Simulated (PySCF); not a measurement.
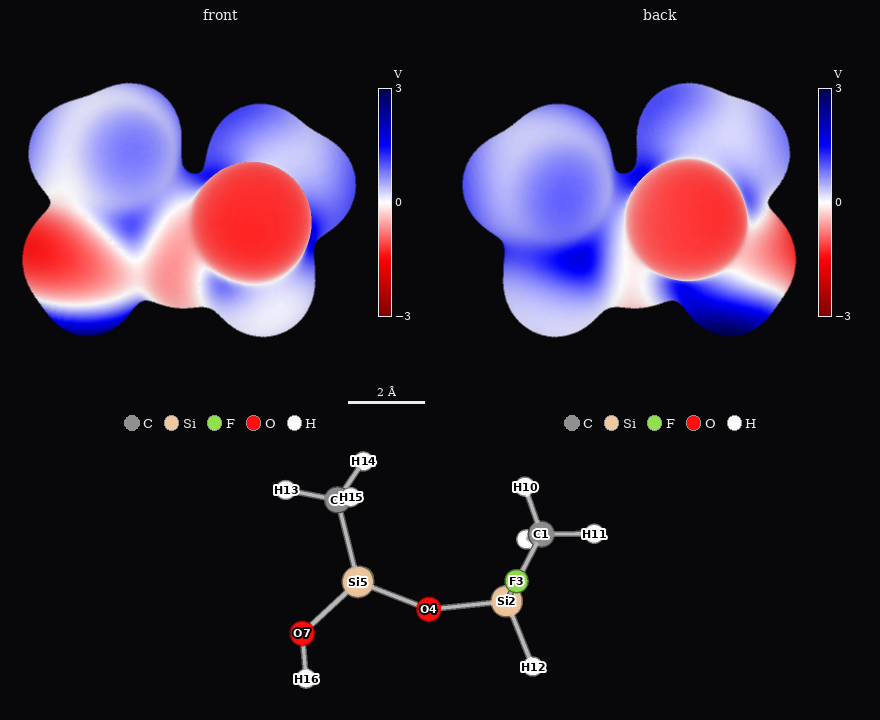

Figure 1: C$_{2}$H$_{8}$F$_{2}$O$_{2}$Si$_{2}$. The electrostatic potential painted on the density surface at 0.002 e/bohr³, seen from the front and from behind; red is negative and blue positive. The bare structure is drawn below in the same view.

Geometry: GFN2-xTB.

All numbers below come from mPW1PW91/pcSseg-1, SCF density, in a acetone solvent model, non-relativistic in PySCF 2.14.0.

Input file:

```
{"job": {"xc": "mPW1PW91", "basis": "pcSseg-1", "solvent": "acetone", "kind": "nmr", "pop": true}, "charge": 0, "multiplicity": 1}
C      2.308912     0.861817     0.284381
Si     1.613812    -0.888844     0.174006
F      1.383313    -1.431907     1.674373
O      0.152023    -0.937103    -0.511469
Si    -1.245004    -0.246519    -0.947289
C     -2.097772     0.719543     0.419265
O     -2.253947    -1.354050    -1.534913
F     -0.808543     0.732328    -2.159435
H      2.268924     1.363302    -0.677930
H      1.738857     1.461556     0.991309
H      3.342844     0.862357     0.616064
H      2.385775    -1.902665    -0.517786
H     -3.131513     0.925058     0.162821
H     -1.601932     1.670385     0.590742
H     -2.089779     0.167428     1.353412
H     -1.973568    -1.993741    -2.185698
```

Run with:

```sh
OMP_NUM_THREADS=1 python ens_run.py task.json out
```

### Where is the surface potential most negative and most positive?

The most negative region (about −1.3 V) lies over O7, the most positive (about +2.8 V) over H16. O7 is a likely acceptor of a hydrogen bond.

### How polar is the molecule by this calculation?

Its dipole moment is 1.19 D.

Run time: the mPW1PW91/pcSseg-1 NMR shielding run behind this (16 atoms in its input) took 29 s on one thread of Arm Neoverse V2, with a peak memory of 1 GiB. The host was shared with other jobs, which can slow a run.
